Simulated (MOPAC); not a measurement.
**Energy and gradient calculation of C$_{2}$H$_{5}$NSi**

System: C$_{2}$H$_{5}$NSi.
Method: PM6-D3H4, closed shell, dispersion D3H4 (MOPAC 23.2.5).

The geometry comes from this level: GFN2-xTB.

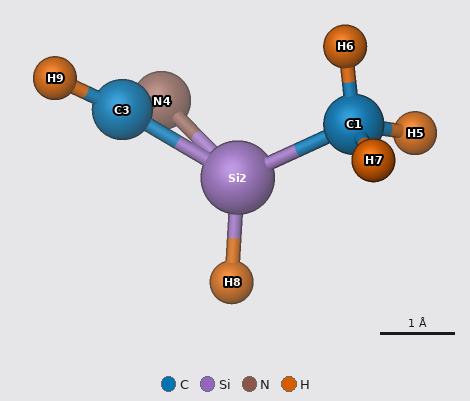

*The structure (ball-and-stick view, seen at a tilt; atoms are numbered from 1 in the order of the input).*

**Input (input.mop)**
```
PM6-D3H4 1SCF BONDS GRADIENTS DISP THREADS=1 AUX(PRECISION=6)
C2H5NSi charge 0

C     -0.511980 1     1.322770 1     0.029140 1
Si     0.412360 1    -0.228460 1    -0.515410 1
C      0.468960 1    -1.689800 1     0.585010 1
N     -0.403640 1    -1.827660 1    -0.349060 1
H     -1.112720 1     1.723650 1    -0.782140 1
H     -1.179180 1     1.103760 1     0.857570 1
H      0.174460 1     2.102450 1     0.345210 1
H      1.430460 1    -0.124730 1    -1.539310 1
H      0.721280 1    -2.381990 1     1.368990 1
```

Hardware: 1 thread of Arm Neoverse V2, 24 GiB of memory available, shared host.

Run as:
```bash
mopac input.mop
```

**Output**
```
MOPAC v23.2.5
PM6-D3H4 CALCULATION RESULTS

 *  PM6-D3H4   - CORRECT DISPERSION AND HYDROGEN BOND TERMS USING THE D3H4 METHOD
 *  1SCF       - DO 1 SCF AND THEN STOP
 *  THREADS=1  - MULTI-THREADING NOT USED
 *  AUX        - OUTPUT AUXILIARY INFORMATION
 *  GRADIENTS  - ALL GRADIENTS TO BE PRINTED
 *  DISP       - PRINT DISPERSION AND HYDROGEN BOND ENERGIES
 *  BONDS      - FINAL BOND-ORDER MATRIX TO BE PRINTED
PM6-D3H4 1SCF BONDS GRADIENTS DISP THREADS=1 AUX(PRECISION=6)
 C2H5NSi charge 0

   ATOM   CHEMICAL          X               Y               Z
  NUMBER   SYMBOL      (ANGSTROMS)     (ANGSTROMS)     (ANGSTROMS)

     1       C         -0.51198000  *   1.32277000  *   0.02914000  *
     2      Si          0.41236000  *  -0.22846000  *  -0.51541000  *
     3       C          0.46896000  *  -1.68980000  *   0.58501000  *
     4       N         -0.40364000  *  -1.82766000  *  -0.34906000  *
     5       H         -1.11272000  *   1.72365000  *  -0.78214000  *
     6       H         -1.17918000  *   1.10376000  *   0.85757000  *
     7       H          0.17446000  *   2.10245000  *   0.34521000  *
     8       H          1.43046000  *  -0.12473000  *  -1.53931000  *
     9       H          0.72128000  *  -2.38199000  *   1.36899000  *

          CARTESIAN COORDINATES

    NO.       ATOM           X           Y           Z

     1         C         -0.5120      1.3228      0.0291
     2        Si          0.4124     -0.2285     -0.5154
     3         C          0.4690     -1.6898      0.5850
     4         N         -0.4036     -1.8277     -0.3491
     5         H         -1.1127      1.7237     -0.7821
     6         H         -1.1792      1.1038      0.8576
     7         H          0.1745      2.1025      0.3452
     8         H          1.4305     -0.1247     -1.5393
     9         H          0.7213     -2.3820      1.3690

           Empirical Formula: C2 H5 N Si  =     9 atoms

      MOLECULAR POINT GROUP   :   C1

      RHF CALCULATION, NO. OF DOUBLY OCCUPIED LEVELS = 11

 -------------------------------------------------------------------------------
 PM6-D3H4 1SCF BONDS GRADIENTS DISP THREADS=1 AUX(PRECISION=6)
 C2H5NSi charge 0

     1SCF WAS SPECIFIED, SO BFGS WAS NOT USED
     SCF FIELD WAS ACHIEVED

                              PM6-D3H4 CALCULATION

          FINAL HEAT OF FORMATION =         56.76407 KCAL/MOL =     237.50089 KJ/MOL

          TOTAL ENERGY            =     -12995.00428 KCAL/MOL = ELECTRONIC ENERGY + CORE-CORE REPULSION
          ENERGY OF ATOMS         =      13046.17765 KCAL/MOL
                              SUM =         51.17337 KCAL/MOL
          DISPERSION ENERGY       =         -0.48217 KCAL/MOL
          H - H CORRECTION ENERGY =          6.07288 KCAL/MOL
                              SUM =         56.76407 KCAL/MOL = FINAL HEAT OF FORMATION

          TOTAL ENERGY            =       -563.51672 EV
          ELECTRONIC ENERGY       =      -1718.11366 EV
          CORE-CORE REPULSION     =       1154.59694 EV
          COSMO AREA              =        113.93 SQUARE ANGSTROMS
          COSMO VOLUME            =        102.98 CUBIC ANGSTROMS

          GRADIENT NORM           =        101.67525          =       33.89175 PER ATOM
          IONIZATION POTENTIAL    =          8.223517 EV
          HOMO LUMO ENERGIES (EV) =         -8.224 -0.050
          NO. OF FILLED LEVELS    =         11
          MOLECULAR WEIGHT        =         71.1537         POINT GROUP:  C1

          MOLECULAR DIMENSIONS (Angstroms)

            Atom       Atom       Distance
            H     9    H     5     4.98470
            H     8    H     6     3.63115
            N     4    H     7     2.89663

          SCF CALCULATIONS        =          1

          WALL-CLOCK TIME         =      0.012 SECONDS
          COMPUTATION TIME        =      0.010 SECONDS

          LARGEST ATOMIC GRADIENTS

          Atom     Label                     Cartesian Gradients           Cartesian Coordinates       |Gradient|
                                           X          Y          Z        X          Y          Z

             4       N                  37.935     -2.795     47.022   -0.40364   -1.82766   -0.34906     60.482
             3       C                 -40.236    -12.569    -34.247    0.46896   -1.68980    0.58501     54.312
             1       C                 -21.523     27.707     14.148   -0.51198    1.32277    0.02914     37.830
             2      Si                  18.770     -1.545    -17.579    0.41236   -0.22846   -0.51541     25.763
             5       H                  11.438     -4.140     19.753   -1.11272    1.72365   -0.78214     23.198
             7       H                 -18.054    -12.770     -6.198    0.17446    2.10245    0.34521     22.966
             6       H                  12.438      8.956    -16.785   -1.17918    1.10376    0.85757     22.730
             9       H                  -2.612      1.079     -5.002    0.72128   -2.38199    1.36899      5.745
             8       H                   1.842     -3.923     -1.112    1.43046   -0.12473   -1.53931      4.475

       FINAL  POINT  AND  DERIVATIVES

   PARAMETER     ATOM    TYPE            VALUE        GRADIENT
      1          1  C    CARTESIAN X    -0.511980    -21.523248  KCAL/ANGSTROM
      2          1  C    CARTESIAN Y     1.322770     27.706969  KCAL/ANGSTROM
      3          1  C    CARTESIAN Z     0.029140     14.148346  KCAL/ANGSTROM
      4          2 Si    CARTESIAN X     0.412360     18.770089  KCAL/ANGSTROM
      5          2 Si    CARTESIAN Y    -0.228460     -1.544823  KCAL/ANGSTROM
      6          2 Si    CARTESIAN Z    -0.515410    -17.579118  KCAL/ANGSTROM
      7          3  C    CARTESIAN X     0.468960    -40.235631  KCAL/ANGSTROM
      8          3  C    CARTESIAN Y    -1.689800    -12.569034  KCAL/ANGSTROM
      9          3  C    CARTESIAN Z     0.585010    -34.247381  KCAL/ANGSTROM
     10          4  N    CARTESIAN X    -0.403640     37.935450  KCAL/ANGSTROM
     11          4  N    CARTESIAN Y    -1.827660     -2.794664  KCAL/ANGSTROM
     12          4  N    CARTESIAN Z    -0.349060     47.022427  KCAL/ANGSTROM
     13          5  H    CARTESIAN X    -1.112720     11.438290  KCAL/ANGSTROM
     14          5  H    CARTESIAN Y     1.723650     -4.139855  KCAL/ANGSTROM
     15          5  H    CARTESIAN Z    -0.782140     19.752599  KCAL/ANGSTROM
     16          6  H    CARTESIAN X    -1.179180     12.438161  KCAL/ANGSTROM
     17          6  H    CARTESIAN Y     1.103760      8.956011  KCAL/ANGSTROM
     18          6  H    CARTESIAN Z     0.857570    -16.784633  KCAL/ANGSTROM
     19          7  H    CARTESIAN X     0.174460    -18.053537  KCAL/ANGSTROM
     20          7  H    CARTESIAN Y     2.102450    -12.770474  KCAL/ANGSTROM
     21          7  H    CARTESIAN Z     0.345210     -6.197966  KCAL/ANGSTROM
     22          8  H    CARTESIAN X     1.430460      1.842484  KCAL/ANGSTROM
     23          8  H    CARTESIAN Y    -0.124730     -3.923188  KCAL/ANGSTROM
     24          8  H    CARTESIAN Z    -1.539310     -1.112281  KCAL/ANGSTROM
     25          9  H    CARTESIAN X     0.721280     -2.612059  KCAL/ANGSTROM
     26          9  H    CARTESIAN Y    -2.381990      1.079059  KCAL/ANGSTROM
     27          9  H    CARTESIAN Z     1.368990     -5.001993  KCAL/ANGSTROM

   ATOM   CHEMICAL          X               Y               Z
  NUMBER   SYMBOL      (ANGSTROMS)     (ANGSTROMS)     (ANGSTROMS)

     1       C         -0.51198000  *   1.32277000  *   0.02914000  *
     2      Si          0.41236000  *  -0.22846000  *  -0.51541000  *
     3       C          0.46896000  *  -1.68980000  *   0.58501000  *
     4       N         -0.40364000  *  -1.82766000  *  -0.34906000  *
     5       H         -1.11272000  *   1.72365000  *  -0.78214000  *
     6       H         -1.17918000  *   1.10376000  *   0.85757000  *
     7       H          0.17446000  *   2.10245000  *   0.34521000  *
     8       H          1.43046000  *  -0.12473000  *  -1.53931000  *
     9       H          0.72128000  *  -2.38199000  *   1.36899000  *

                             CARTESIAN COORDINATES

   1    C       -0.511980000     1.322770000     0.029140000
   2   Si        0.412360000    -0.228460000    -0.515410000
   3    C        0.468960000    -1.689800000     0.585010000
   4    N       -0.403640000    -1.827660000    -0.349060000
   5    H       -1.112720000     1.723650000    -0.782140000
   6    H       -1.179180000     1.103760000     0.857570000
   7    H        0.174460000     2.102450000     0.345210000
   8    H        1.430460000    -0.124730000    -1.539310000
   9    H        0.721280000    -2.381990000     1.368990000

           Empirical Formula: C2 H5 N Si  =     9 atoms

      MOLECULAR POINT GROUP   :   C1

                  EIGENVALUES
 -31.03225 -25.23935 -19.30992 -16.74849 -14.31082 -14.19296 -13.05775 -12.46685
 -12.14670 -11.20105  -8.22352  -0.05037   0.04568   0.46453   0.61702   1.66086
   2.11037   2.73706   3.37245   3.90862   4.39800   5.57275   5.66581   5.77451
   6.19563   6.79910

              NET ATOMIC CHARGES AND DIPOLE CONTRIBUTIONS

  ATOM NO.   TYPE          CHARGE      No. of ELECS.   s-Pop       p-Pop       d-Pop
    1          C          -0.758051        4.7581     1.07915     3.67890
    2         Si           0.525779        3.4742     1.08227     1.48899     0.90296
    3          C          -0.137631        4.1376     1.16700     2.97063
    4          N          -0.396950        5.3970     1.74857     3.64838
    5          H           0.195915        0.8041     0.80408
    6          H           0.202159        0.7978     0.79784
    7          H           0.193122        0.8069     0.80688
    8          H           0.021122        0.9789     0.97888
    9          H           0.154535        0.8455     0.84546
 DIPOLE           X         Y         Z       TOTAL
 POINT-CHG.     2.015     2.072     0.148     2.894
 HYBRID        -0.528     1.198     0.224     1.328
 SUM            1.488     3.270     0.372     3.612

          ATOMIC ORBITAL ELECTRON POPULATIONS

     Atom    s        px        py        pz      x^2-y^2     xz        z^2       yz        xy
    1  C   1.07915   1.21705   1.25762   1.20423
    2 Si   1.08227   0.50631   0.44710   0.53559   0.14939   0.15176   0.13769   0.17049   0.29361
    3  C   1.16700   0.92963   1.10558   0.93542
    4  N   1.74857   1.15309   1.38025   1.11504
    5  H   0.80408
    6  H   0.79784
    7  H   0.80688
    8  H   0.97888
    9  H   0.84546

          BONDING CONTRIBUTION OF EACH M.O.

  1.6548  2.1074  1.5990  1.5314  1.9785  1.9802  1.4763  2.0995  1.9083  1.9491
  1.4168 -0.7921 -0.4420 -0.2941 -0.6719 -0.6543 -1.0562 -1.3330 -1.7414 -1.4130
 -1.7784 -1.9008 -1.9004 -1.9110 -1.9671 -1.8457

            (VALENCIES)   BOND ORDERS

     1  C     (3.828)     2 Si 0.998     6  H 0.928     7  H 0.926     5  H 0.924     8  H 0.020     3  C 0.017
                          4  N 0.014

     2 Si     (4.249)     4  N 1.117     3  C 1.068     1  C 0.998     8  H 0.955     7  H 0.032     5  H 0.031
                          6  H 0.025     9  H 0.024

     3  C     (3.835)     4  N 1.786     2 Si 1.068     9  H 0.948     1  C 0.017     8  H 0.013

     4  N     (2.931)     3  C 1.786     2 Si 1.117     1  C 0.014

     5  H     (0.962)     1  C 0.924     2 Si 0.031

     6  H     (0.959)     1  C 0.928     2 Si 0.025

     7  H     (0.963)     1  C 0.926     2 Si 0.032

     8  H     (1.000)     2 Si 0.955     1  C 0.020     3  C 0.013

     9  H     (0.976)     3  C 0.948     2 Si 0.024

 *                    *
 * JOB ENDED NORMALLY *
 *                    *

 TOTAL JOB TIME:             0.02 SECONDS

 == MOPAC DONE ==
```

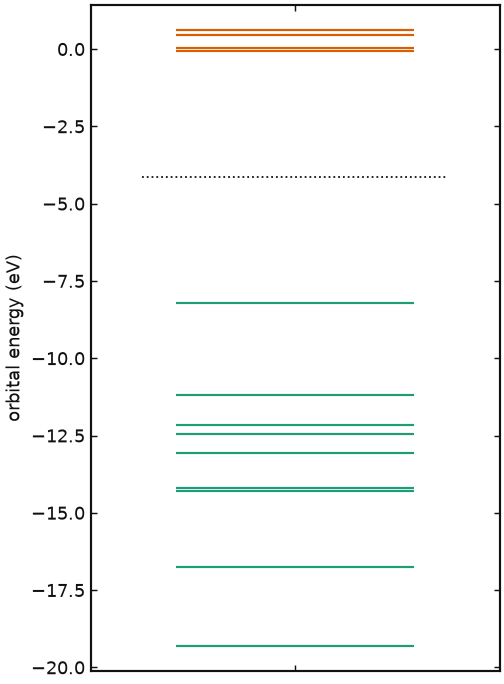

*Orbital energies near the frontier; the dotted line parts filled from empty levels, and levels within 0.02 eV of each other stand side by side.*

Highest filled −8.22 eV, lowest empty −0.05 eV, 8.17 eV apart.

**Summary**

```csv
quantity,value
outcome,converged
total energy,−20.708857 hartree
dispersion energy,−0.000768 hartree
heat of formation,56.76 kcal/mol
basis functions,26
largest force,2.623 eV/Å
HOMO,−8.22 eV
LUMO,−0.05 eV
dipole moment,3.61 D
peak memory,0.074 GiB
```

**Notes**

MOPAC's energies along a path are heats of formation.
